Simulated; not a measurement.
## Geometry relaxation, with input and output: HfHO₂ (part 1 of 2)

System: HfHO₂ (slab, 4 atoms in the cell).
Method: DFT PBE+D3(BJ), scalar-relativistic, plane waves, PAW, PAW set soft_1, spin-polarised.

The input holds or restrains some coordinates. Forces given for the steps count only the free coordinates. Figures and captions count atoms from 1; the log counts them from 0 in places.

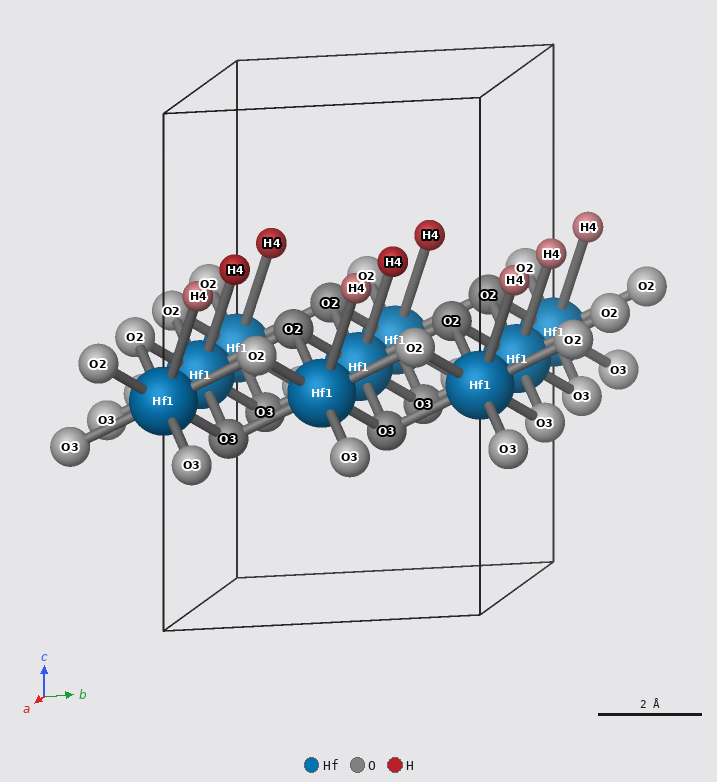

The starting structure (ball-and-stick view of the 2 × 2 repeat of the cell, with the vacuum cut short, seen slightly off an axis; neighbours outside the cell are drawn fainter; atoms are numbered from 1 in the order of the input). An atom can appear more than once, as a periodic image.

Input
```yaml
crystal:
  lattice:
    - [3.2429183255, 0.0, 0.0]
    - [-1.6214591628, 2.8084496523, 0.0]
    - [0.0, 0.0, 17.4470812352]
  atoms:
    - { symbol: Hf, position: [0.0, 0.0, 0.2850643354] }
    - { symbol: O, position: [0.3333333333, 0.6666666667, 0.340863962] }
    - { symbol: O, position: [0.6666666667, 0.3333333333, 0.2292647089] }
    - { symbol: H, position: [0.5, 1.3333333333, 0.4165213159], spin: 1.0 }
basis:
  ecutwfc: 420
kpoints:
  mp_grid: { grid: [9, 9, 1] }
hamiltonian:
  xc: pbe
  pseudopotentials: { kind: paw, paw: { folder: soft_1 } }
  dispersion: d3bj
scf:
  occupations: { method: gaussian, width: 0.05 }
output:
  forces: true
  eigenvalues: true
  populations: true
  write_density: true
  write_potential: true
  elf: true
  volumetric_format: npy
magnetization:
  spin_polarized: true
relax:
  adjacent_minimum: "off"
  f_tol: 0.025
  max_steps: 16
  constraints: [{ sites: [0, 1, 2] }, { sites: [3], fix: xy }]
efield:
  axis: 3
  dipole_correction: true
  ramp_width: 0.04
```

Machine: 1 thread of Intel Xeon (Granite Rapids), 32 GiB of memory available, shared host.

Launch command:
```bash
dft run input.yaml --threads 1 --pin off --max-ram 3072MiB --backend cpu --events-out ev --progress --plain --runs-dir out
```

Output
```
Engine: dft, x86_64-unknown-linux-gnu
Pseudopotentials: kind: paw
Pseudopotential: Hf, paw, valence charge 26, recommended cutoff 420 eV (normal), [file]
Pseudopotential: O, paw, valence charge 6, recommended cutoff 420 eV (normal), [file]
Pseudopotential: H, paw, valence charge 1, recommended cutoff 420 eV (normal), [file]
Functional definition: PBE
  parameter kappa = 0.804
  parameter beta = 0.06672455060314922
  exchange = pbe_x(kappa = kappa, mu = beta*pi^2/3)
  correlation = pbe_c(beta = beta)
Crystal: 4 atoms, lattice volume = 158.901 Å³
Basis set: ecut = 420 eV, 3179 PW (Γ), exchange–correlation on 48×48×240 points (8 copies of the dense FFT grid, shifted against one another)
Bands: 24, of which v1, the nominal top of the filled ones, is band 20 counted from 1 (19 counted from 0)
Symmetry: 1 space group operations
k-points: 41 of 81 (time reversal used)
Non-local potential: Hf, projectors of the file, l = 0: 3, l = 1: 2, l = 2: 2, l = 3: 3
Non-local potential: O, projectors of the file, l = 0: 2, l = 1: 2, l = 2: 1
Non-local potential: H, projectors of the file, l = 0: 2, l = 1: 1
PAW form: soft (Blöchl's): semilocal exchange-correlation on the pseudo side does not see the compensation charge
PAW one-centre angular grid: Hf, 590 points (default); XC on 64 Gauss nodes
PAW one-centre angular grid: O, 110 points (default); XC on 64 Gauss nodes
PAW one-centre angular grid: H, 110 points (default); XC on 64 Gauss nodes
Initial density: superposition of atomic densities (neutral atoms: chi_scale 0, normalization atom)
Starting moments: Σ|m| = 1 μB on 1 of 4 sites
Initial wavefunctions: pseudopotential atomic-orbital guess
Functional: x = pbe(κ = 0.804, μ = 0.2195149727645171), c = pbe(β = 0.06672455060314922)
SCF iter   1: F=—  HF=-16879.530340 eV  |F-HF|=—  |Δ(HF+E_count)|=         —  Δρ=4.85e-2 (↑4.85e-2 ↓4.50e-2)  dr2=1.47e1  dr2_m=1.82e-2  M=1.000 μB ∫|m|=1.002 μB  β_m=1.00  ethr=3.10e-3  p=-0.000 e·Å  D=-5.26e-6 V/Å  ΔV_dip=0.00 eV  dr2_dipole=6.71e-5  V_vac-E_F(+/−)=6.66/6.66 eV  ⟨swp⟩=6.3  Hψ=8722  notcnv=0
efield: sawtooth ramp at fractional position 0.8029 (placed from the atoms, in the widest stretch of the axis that holds none; the zero of the levels goes with the place), width 0.0400; the density the first Hamiltonian is built on has a dipole p = -0.000 e·Å; the dipole correction subtracts the counter field D = -5.26e-6 V/Å, which shifts the + side's vacuum level by +0.00 eV against the − side's; the planar-averaged density in the ramp window peaks in size at 4.8e-6 e/Å³
preconditioner: auto → none  [insulator: Δε(μ)=1.875 eV  Ē_g=17.605 eV  σ=0.050 eV  W_gap=1.00  n_scr=10 (ndim 8)  ℏωp=17.9 eV  f_vac=0.674  D(μ)=0.00/eV (n_scr^D=0)  ε∞_Penn≈2.0]
SCF iter   2: F=—  HF=-16875.626723 eV  |F-HF|=—  |Δ(HF+E_count)|=    3.90e0  Δρ=1.22e-2 (↑1.21e-2 ↓1.22e-2)  dr2=5.15e-1  dr2_m=4.98e-3  M=1.000 μB ∫|m|=1.008 μB  β_m=1.00  ethr=3.10e-3  p=0.003 e·Å  D=3.70e-3 V/Å  ΔV_dip=-0.06 eV  dr2_dipole=1.75e-3  V_vac-E_F(+/−)=5.68/5.74 eV  ⟨swp⟩=3.6  Hψ=5138  notcnv=0  defer=41  κ⁻¹=1.0e0(r=1)
SCF iter   3: F=—  HF=-16875.560796 eV  |F-HF|=—  |Δ(HF+E_count)|=   6.59e-2  Δρ=8.32e-3 (↑8.32e-3 ↓8.18e-3)  dr2=2.11e-1  dr2_m=1.77e-3  M=1.000 μB ∫|m|=1.012 μB  β_m=1.00  ethr=1.32e-3  p=-0.014 e·Å  D=-1.56e-2 V/Å  ΔV_dip=0.27 eV  dr2_dipole=6.00e-4  V_vac-E_F(+/−)=5.57/5.30 eV  ⟨swp⟩=2.1  Hψ=2968  notcnv=0  defer=41  κ⁻¹=5.7e-3(r=2)
SCF iter   4: F=—  HF=-16875.548915 eV  |F-HF|=—  |Δ(HF+E_count)|=   1.19e-2  Δρ=2.04e-3 (↑2.04e-3 ↓1.97e-3)  dr2=1.41e-2  dr2_m=1.16e-4  M=1.000 μB ∫|m|=1.013 μB  β_m=1.00  ethr=5.42e-4  p=-0.038 e·Å  D=-4.29e-2 V/Å  ΔV_dip=0.75 eV  dr2_dipole=2.02e-5  V_vac-E_F(+/−)=5.43/4.68 eV  ⟨swp⟩=3.5  Hψ=4133  notcnv=0  defer=41  κ⁻¹=6.7e-4(r=3)
SCF iter   5: F=—  HF=-16875.549587 eV  |F-HF|=—  |Δ(HF+E_count)|=   6.71e-4  Δρ=9.64e-4 (↑9.14e-4 ↓9.64e-4)  dr2=3.87e-3  dr2_m=1.37e-5  M=1.000 μB ∫|m|=1.013 μB  β_m=1.20  ethr=3.63e-5  p=-0.041 e·Å  D=-4.72e-2 V/Å  ΔV_dip=0.82 eV  dr2_dipole=1.59e-4  V_vac-E_F(+/−)=5.43/4.61 eV  ⟨swp⟩=3.0  Hψ=3761  notcnv=0  defer=41
Mixer restart at iter 5: flushing history
spin-set hold released at iteration 5 (site moments contracting): the magnetisation degrees of freedom join the quasi-Newton model from the next iteration; the mixer history was flushed
SCF iter   6: F=—  HF=-16875.549966 eV  |F-HF|=—  |Δ(HF+E_count)|=   3.79e-4  Δρ=6.58e-4 (↑6.58e-4 ↓6.41e-4)  dr2=1.79e-3  dr2_m=3.80e-6  M=1.000 μB ∫|m|=1.014 μB  β_m=1.20  ethr=9.93e-6  p=-0.036 e·Å  D=-4.14e-2 V/Å  ΔV_dip=0.72 eV  dr2_dipole=6.49e-5  V_vac-E_F(+/−)=5.42/4.70 eV  ⟨swp⟩=2.0  Hψ=2678  notcnv=0  defer=41  κ⁻¹=1.0e0(r=1)
density mixer auto → broyden: gapped, with few screened modes (density of states about μ 0.04 of a free-electron gas's, 10 screened modes)
SCF iter   7: F=—  HF=-16875.550188 eV  |F-HF|=—  |Δ(HF+E_count)|=   2.22e-4  Δρ=4.56e-4 (↑4.44e-4 ↓4.56e-4)  dr2=7.31e-4  dr2_m=8.23e-7  M=1.000 μB ∫|m|=1.014 μB  β_m=1.20  ethr=4.59e-6  p=-0.039 e·Å  D=-4.42e-2 V/Å  ΔV_dip=0.77 eV  dr2_dipole=5.65e-6  V_vac-E_F(+/−)=5.43/4.66 eV  ⟨swp⟩=2.0  Hψ=2241  notcnv=0  defer=41  κ⁻¹=5.8e-2(r=2)
SCF iter   8: F=—  HF=-16875.550763 eV  |F-HF|=—  |Δ(HF+E_count)|=   5.75e-4  Δρ=1.13e-4 (↑1.03e-4 ↓1.13e-4)  dr2=4.27e-5  dr2_m=7.68e-7  M=1.000 μB ∫|m|=1.015 μB  β_m=1.20  ethr=1.87e-6  p=-0.038 e·Å  D=-4.36e-2 V/Å  ΔV_dip=0.76 eV  dr2_dipole=1.27e-6  V_vac-E_F(+/−)=5.44/4.67 eV  ⟨swp⟩=2.0  Hψ=2521  notcnv=0  defer=41  κ⁻¹=7.6e-3(r=3)
SCF iter   9: F=-16875.550825 eV  HF=-16875.550812 eV  |F-HF|=1.34e-5  |Δ(HF+E_count)|=   4.89e-5  Δρ=4.43e-5 (↑4.28e-5 ↓4.43e-5)  dr2=8.11e-6  dr2_m=1.47e-8  M=1.000 μB ∫|m|=1.015 μB  ethr=4.01e-8  p=-0.039 e·Å  D=-4.42e-2 V/Å  ΔV_dip=0.77 eV  dr2_dipole=1.24e-7  V_vac-E_F(+/−)=5.44/4.67 eV  ⟨swp⟩=18.8  Hψ=24694  notcnv=0
SCF 1 converged in 9 iterations: F = -16875.550825 eV  dr2 = 8.11e-6
  greatest PAW one-centre occupation: 0.999 electrons in one spin orbital (limit 2), on the Hf atom at site 0 (counted from 0), in its partial waves of l = 0
relax step   1: F+E_penalty+E_count = -16875.55082530 eV  Δ(F+E_penalty+E_count) = +0.000e0 eV  max|allowed force component| = 5.840e-1 eV/Å  Δτ_max = 0.0000 Å  (9 SCF iters, dr2 threshold 1.56e-5 eV, accepted)
Initial density: handed on by an earlier stage of this run
Starting moments: Σ|m| = 1 μB on 1 of 4 sites; this step starts from the density that it was given
Initial wavefunctions: those handed on with the density
iter 1 solved again at ethr=1.56e-5 eV; its pass at ethr=3.10e-3 eV (dr2=6.10e-3 eV) is discarded
SCF iter   1: F=—  HF=-16875.643941 eV  |F-HF|=—  |Δ(HF+E_count)|=         —  Δρ=1.87e-3 (↑1.87e-3 ↓1.38e-3)  dr2=6.06e-3  dr2_m=1.95e-3  M=1.000 μB ∫|m|=1.021 μB  β_m=1.20  ethr=1.56e-5  p=-0.039 e·Å  D=-4.42e-2 V/Å  ΔV_dip=0.77 eV  dr2_dipole=1.32e-4  V_vac-E_F(+/−)=5.52/4.75 eV  ⟨swp⟩=2.0  Hψ=7659  notcnv=0  defer=38
efield: sawtooth ramp at fractional position 0.8029 (handed on by an earlier solve), width 0.0400; the density the first Hamiltonian is built on has a dipole p = -0.039 e·Å; the dipole correction subtracts the counter field D = -4.42e-2 V/Å, which shifts the + side's vacuum level by +0.77 eV against the − side's; the planar-averaged density in the ramp window peaks in size at 3.1e-6 e/Å³
preconditioner: auto → none  [insulator: Δε(μ)=2.187 eV  Ē_g=17.326 eV  σ=0.050 eV  W_gap=1.00  n_scr=10 (ndim 8)  ℏωp=17.9 eV  f_vac=0.685  D(μ)=0.00/eV (n_scr^D=0)  ε∞_Penn≈2.1]
SCF iter   2: F=—  HF=-16875.633689 eV  |F-HF|=—  |Δ(HF+E_count)|=   1.03e-2  Δρ=9.89e-4 (↑8.11e-4 ↓9.89e-4)  dr2=3.33e-3  dr2_m=6.67e-5  M=1.000 μB ∫|m|=1.016 μB  β_m=1.20  ethr=1.55e-5  p=-0.034 e·Å  D=-3.90e-2 V/Å  ΔV_dip=0.68 eV  dr2_dipole=1.37e-5  V_vac-E_F(+/−)=5.40/4.72 eV  ⟨swp⟩=3.0  Hψ=3404  notcnv=0  defer=38  κ⁻¹=1.0e0(r=1)
density mixer auto → broyden: gapped, with few screened modes (density of states about μ 0.02 of a free-electron gas's, 10 screened modes)
SCF iter   3: F=—  HF=-16875.641684 eV  |F-HF|=—  |Δ(HF+E_count)|=   7.99e-3  Δρ=5.52e-4 (↑5.52e-4 ↓5.51e-4)  dr2=9.91e-4  dr2_m=1.12e-5  M=1.000 μB ∫|m|=1.016 μB  β_m=1.20  ethr=8.53e-6  p=-0.032 e·Å  D=-3.67e-2 V/Å  ΔV_dip=0.64 eV  dr2_dipole=3.99e-6  V_vac-E_F(+/−)=5.41/4.77 eV  ⟨swp⟩=2.5  Hψ=2754  notcnv=0  defer=41  κ⁻¹=5.9e-1(r=2)
SCF iter   4: F=—  HF=-16875.646624 eV  |F-HF|=—  |Δ(HF+E_count)|=   4.94e-3  Δρ=3.19e-4 (↑2.74e-4 ↓3.19e-4)  dr2=3.34e-4  dr2_m=7.02e-6  M=1.000 μB ∫|m|=1.016 μB  β_m=1.20  ethr=2.54e-6  p=-0.031 e·Å  D=-3.53e-2 V/Å  ΔV_dip=0.62 eV  dr2_dipole=2.17e-5  V_vac-E_F(+/−)=5.44/4.82 eV  ⟨swp⟩=2.5  Hψ=2512  notcnv=0  defer=41  κ⁻¹=1.1e-1(r=3)
SCF iter   5: F=—  HF=-16875.647341 eV  |F-HF|=—  |Δ(HF+E_count)|=   7.17e-4  Δρ=1.80e-4 (↑1.64e-4 ↓1.80e-4)  dr2=1.00e-4  dr2_m=6.40e-7  M=1.000 μB ∫|m|=1.015 μB  β_m=1.20  ethr=8.55e-7  p=-0.033 e·Å  D=-3.76e-2 V/Å  ΔV_dip=0.66 eV  dr2_dipole=6.73e-7  V_vac-E_F(+/−)=5.46/4.80 eV  ⟨swp⟩=2.0  Hψ=2547  notcnv=0  defer=41  κ⁻¹=5.4e-2(r=4)
SCF iter   6: F=—  HF=-16875.648056 eV  |F-HF|=—  |Δ(HF+E_count)|=   7.15e-4  Δρ=4.15e-5 (↑3.96e-5 ↓4.15e-5)  dr2=4.79e-6  dr2_m=5.73e-8  M=1.000 μB ∫|m|=1.015 μB  β_m=1.20  ethr=2.57e-7  p=-0.033 e·Å  D=-3.77e-2 V/Å  ΔV_dip=0.66 eV  dr2_dipole=1.19e-8  V_vac-E_F(+/−)=5.47/4.81 eV  ⟨swp⟩=2.5  Hψ=2971  notcnv=0  defer=41  κ⁻¹=3.6e-3(r=5)
SCF iter   7: F=-16875.648080 eV  HF=-16875.648075 eV  |F-HF|=5.04e-6  |Δ(HF+E_count)|=   1.91e-5  Δρ=2.24e-5 (↑1.72e-5 ↓2.24e-5)  dr2=1.35e-6  dr2_m=1.94e-8  M=1.000 μB ∫|m|=1.015 μB  ethr=1.23e-8  p=-0.033 e·Å  D=-3.76e-2 V/Å  ΔV_dip=0.66 eV  dr2_dipole=1.27e-9  V_vac-E_F(+/−)=5.47/4.81 eV  ⟨swp⟩=17.2  Hψ=20724  notcnv=0
SCF 2 converged in 7 iterations: F = -16875.648080 eV  dr2 = 1.35e-6
  Residual-converged pass: ⟨swp⟩=1.1  Hψ=2315  notcnv=0  max |occ|·‖R‖ = 7.0e-9 eV (tolerance 1.0e-8 eV)  dr2=1.35e-6  dr2_m=1.94e-8  dr2_onsite=2.12e-7  max |Δocc| = 1.2e-239
relax step   2: F+E_penalty+E_count = -16875.64808027 eV  Δ(F+E_penalty+E_count) = -9.725e-2 eV  max|allowed force component| = 4.165e-1 eV/Å  Δτ_max = 0.1950 Å  (7 SCF iters, dr2 threshold 2.13e-5 eV, accepted)
[... from here on the SCF iterations and repeated set-up lines of each step are left out, up to the last step ...]
SCF 3 converged in 7 iterations: F = -16875.714825 eV  dr2 = 1.93e-6
relax step   3: F+E_penalty+E_count = -16875.71482519 eV  Δ(F+E_penalty+E_count) = -6.674e-2 eV  max|allowed force component| = 2.737e-1 eV/Å  Δτ_max = 0.1950 Å  (7 SCF iters, dr2 threshold 1.08e-5 eV, accepted)
SCF 4 converged in 7 iterations: F = -16875.756965 eV  dr2 = 2.01e-6
relax step   4: F+E_penalty+E_count = -16875.75696542 eV  Δ(F+E_penalty+E_count) = -4.214e-2 eV  max|allowed force component| = 1.646e-1 eV/Å  Δτ_max = 0.1950 Å  (7 SCF iters, dr2 threshold 3.23e-5 eV, accepted)
SCF 5 converged in 10 iterations: F = -16875.781490 eV  dr2 = 3.67e-9
relax step   5: F+E_penalty+E_count = -16875.78149026 eV  Δ(F+E_penalty+E_count) = -2.452e-2 eV  max|allowed force component| = 8.595e-2 eV/Å  Δτ_max = 0.2000 Å  (10 SCF iters, dr2 threshold 9.79e-6 eV, accepted)
SCF 6 converged in 9 iterations: F = -16875.793229 eV  dr2 = 9.74e-9
relax step   6: F+E_penalty+E_count = -16875.79322922 eV  Δ(F+E_penalty+E_count) = -1.174e-2 eV  max|allowed force component| = 3.541e-2 eV/Å  Δτ_max = 0.2000 Å  (9 SCF iters, dr2 threshold 2.02e-6 eV, accepted)
SCF 7 converged in 12 iterations: F = -16875.796478 eV  dr2 = 6.86e-12
relax step   7: F+E_penalty+E_count = -16875.79647829 eV  Δ(F+E_penalty+E_count) = -3.249e-3 eV  max|allowed force component| = 1.290e-2 eV/Å  Δτ_max = 0.1386 Å  (12 SCF iters, accepted)
SCF iter   1: F=—  HF=-16875.796949 eV  |F-HF|=—  |Δ(HF+E_count)|=         —  Δρ=8.38e-4 (↑8.38e-4 ↓1.03e-4)  dr2=5.15e-4  dr2_m=2.58e-4  M=1.000 μB ∫|m|=1.007 μB  β_m=1.20  ethr=1.33e-5  p=-0.006 e·Å  D=-6.93e-3 V/Å  ΔV_dip=0.12 eV  dr2_dipole=2.31e-6  V_vac-E_F(+/−)=5.09/4.97 eV  ⟨swp⟩=3.2  Hψ=4453  notcnv=0  defer=34
efield: sawtooth ramp at fractional position 0.8029 (handed on by an earlier solve), width 0.0400; the density the first Hamiltonian is built on has a dipole p = -0.006 e·Å; the dipole correction subtracts the counter field D = -6.93e-3 V/Å, which shifts the + side's vacuum level by +0.12 eV against the − side's; the planar-averaged density in the ramp window peaks in size at 6.1e-6 e/Å³
preconditioner: auto → none  [insulator: Δε(μ)=3.737 eV  Ē_g=17.440 eV  σ=0.050 eV  W_gap=1.00  n_scr=10 (ndim 8)  ℏωp=17.9 eV  f_vac=0.657  D(μ)=0.00/eV (n_scr^D=0)  ε∞_Penn≈2.1]
SCF iter   2: F=—  HF=-16875.794745 eV  |F-HF|=—  |Δ(HF+E_count)|=   2.20e-3  Δρ=3.75e-4 (↑2.80e-4 ↓3.75e-4)  dr2=3.09e-4  dr2_m=3.69e-6  M=1.000 μB ∫|m|=1.006 μB  β_m=1.20  ethr=1.32e-6  p=-0.005 e·Å  D=-6.24e-3 V/Å  ΔV_dip=0.11 eV  dr2_dipole=1.63e-9  V_vac-E_F(+/−)=5.06/4.95 eV  ⟨swp⟩=2.8  Hψ=3285  notcnv=0  defer=36  κ⁻¹=1.0e0(r=1)
density mixer auto → broyden: gapped, with few screened modes (density of states about μ 0.00 of a free-electron gas's, 10 screened modes)
SCF iter   3: F=—  HF=-16875.795849 eV  |F-HF|=—  |Δ(HF+E_count)|=   1.10e-3  Δρ=2.11e-4 (↑2.11e-4 ↓1.97e-4)  dr2=1.14e-4  dr2_m=2.45e-7  M=1.000 μB ∫|m|=1.006 μB  β_m=1.20  ethr=7.91e-7  p=-0.005 e·Å  D=-6.26e-3 V/Å  ΔV_dip=0.11 eV  dr2_dipole=2.64e-7  V_vac-E_F(+/−)=5.04/4.94 eV  ⟨swp⟩=2.2  Hψ=2390  notcnv=0  defer=36  κ⁻¹=1.5e-1(r=2)
SCF iter   4: F=—  HF=-16875.796958 eV  |F-HF|=—  |Δ(HF+E_count)|=   1.11e-3  Δρ=2.41e-5 (↑1.87e-5 ↓2.41e-5)  dr2=3.85e-6  dr2_m=4.96e-8  M=1.000 μB ∫|m|=1.006 μB  β_m=1.20  ethr=2.93e-7  p=-0.005 e·Å  D=-5.73e-3 V/Å  ΔV_dip=0.10 eV  dr2_dipole=3.87e-10  V_vac-E_F(+/−)=5.05/4.95 eV  ⟨swp⟩=2.6  Hψ=2629  notcnv=0  defer=36  κ⁻¹=8.9e-3(r=3)
SCF iter   5: F=—  HF=-16875.797009 eV  |F-HF|=—  |Δ(HF+E_count)|=   5.16e-5  Δρ=1.77e-5 (↑1.56e-5 ↓1.77e-5)  dr2=1.38e-6  dr2_m=8.29e-9  M=1.000 μB ∫|m|=1.006 μB  β_m=1.20  ethr=9.88e-9  p=-0.005 e·Å  D=-5.73e-3 V/Å  ΔV_dip=0.10 eV  dr2_dipole=5.95e-8  V_vac-E_F(+/−)=5.06/4.96 eV  ⟨swp⟩=2.3  Hψ=2689  notcnv=0  defer=34  κ⁻¹=2.4e-3(r=4)
SCF iter   6: F=—  HF=-16875.797139 eV  |F-HF|=—  |Δ(HF+E_count)|=   1.30e-4  Δρ=8.29e-6 (↑8.29e-6 ↓6.95e-6)  dr2=2.26e-7  dr2_m=3.46e-9  M=1.000 μB ∫|m|=1.006 μB  β_m=1.20  ethr=3.53e-9  p=-0.005 e·Å  D=-5.57e-3 V/Å  ΔV_dip=0.10 eV  dr2_dipole=2.22e-9  V_vac-E_F(+/−)=5.06/4.97 eV  ⟨swp⟩=2.6  Hψ=3433  notcnv=0  defer=34  κ⁻¹=1.1e-3(r=5)
iter 7 did not close the SCF: its close was put off until two iterations running show no level that it waits for move by more than its bar (scf_convergence_deferred on its scf_iter line)
SCF iter   7: F=-16875.797146 eV  HF=-16875.797146 eV  |F-HF|=4.92e-8  |Δ(HF+E_count)|=   6.98e-6  Δρ=2.95e-6 (↑2.38e-6 ↓2.95e-6)  dr2=4.33e-8  dr2_m=6.33e-10  M=1.000 μB ∫|m|=1.006 μB  β_m=1.20  ethr=2.56e-10  p=-0.005 e·Å  D=-5.56e-3 V/Å  ΔV_dip=0.10 eV  dr2_dipole=2.14e-10  V_vac-E_F(+/−)=5.07/4.97 eV  ⟨swp⟩=14.4  Hψ=17392  notcnv=0  κ⁻¹=9.0e-5(r=6)
iter 8 did not close the SCF: its close was put off until two iterations running show no level that it waits for move by more than its bar (scf_convergence_deferred on its scf_iter line)
SCF iter   8: F=-16875.797146 eV  HF=-16875.797146 eV  |F-HF|=1.71e-7  |Δ(HF+E_count)|=   6.84e-8  Δρ=1.16e-6 (↑1.16e-6 ↓1.09e-6)  dr2=5.68e-9  dr2_m=9.30e-11  M=1.000 μB ∫|m|=1.006 μB  β_m=1.20  ethr=1.11e-10  p=-0.005 e·Å  D=-5.58e-3 V/Å  ΔV_dip=0.10 eV  dr2_dipole=8.74e-12  V_vac-E_F(+/−)=5.07/4.97 eV  ⟨swp⟩=8.0  Hψ=14396  notcnv=0  κ⁻¹=1.3e-5(r=7)
iter 9 did not close the SCF: its close was put off until two iterations running show no level that it waits for move by more than its bar (scf_convergence_deferred on its scf_iter line)
SCF iter   9: F=-16875.797147 eV  HF=-16875.797146 eV  |F-HF|=2.86e-8  |Δ(HF+E_count)|=   1.59e-7  Δρ=5.29e-7 (↑5.01e-7 ↓5.29e-7)  dr2=1.12e-9  dr2_m=2.00e-11  M=1.000 μB ∫|m|=1.006 μB  β_m=1.20  ethr=1.46e-11  p=-0.005 e·Å  D=-5.58e-3 V/Å  ΔV_dip=0.10 eV  dr2_dipole=6.44e-11  V_vac-E_F(+/−)=5.07/4.97 eV  ⟨swp⟩=7.5  Hψ=13202  notcnv=0  κ⁻¹=2.6e-6(r=8)
SCF iter  10: F=-16875.797147 eV  HF=-16875.797147 eV  |F-HF|=7.25e-9  |Δ(HF+E_count)|=   2.58e-8  Δρ=2.12e-7 (↑1.86e-7 ↓2.12e-7)  dr2=1.98e-10  dr2_m=1.12e-12  M=1.000 μB ∫|m|=1.006 μB  ethr=2.87e-12  p=-0.005 e·Å  D=-5.58e-3 V/Å  ΔV_dip=0.10 eV  dr2_dipole=7.86e-12  V_vac-E_F(+/−)=5.06/4.97 eV  ⟨swp⟩=6.3  Hψ=12433  notcnv=0
SCF 8 converged in 10 iterations: F = -16875.797147 eV  dr2 = 1.98e-10
relax step   8: F+E_penalty+E_count = -16875.79714651 eV  Δ(F+E_penalty+E_count) = -6.682e-4 eV  max|allowed force component| = 2.485e-3 eV/Å  Δτ_max = 0.0896 Å  (10 SCF iters, accepted)
```

The PBE+D3(BJ) relaxation behind this (4 atoms in its input) needed 3.2 min of wall time on one thread of Intel Xeon 6975P-C (Granite Rapids). The machine was shared, so the time is rough. The program was a development build.
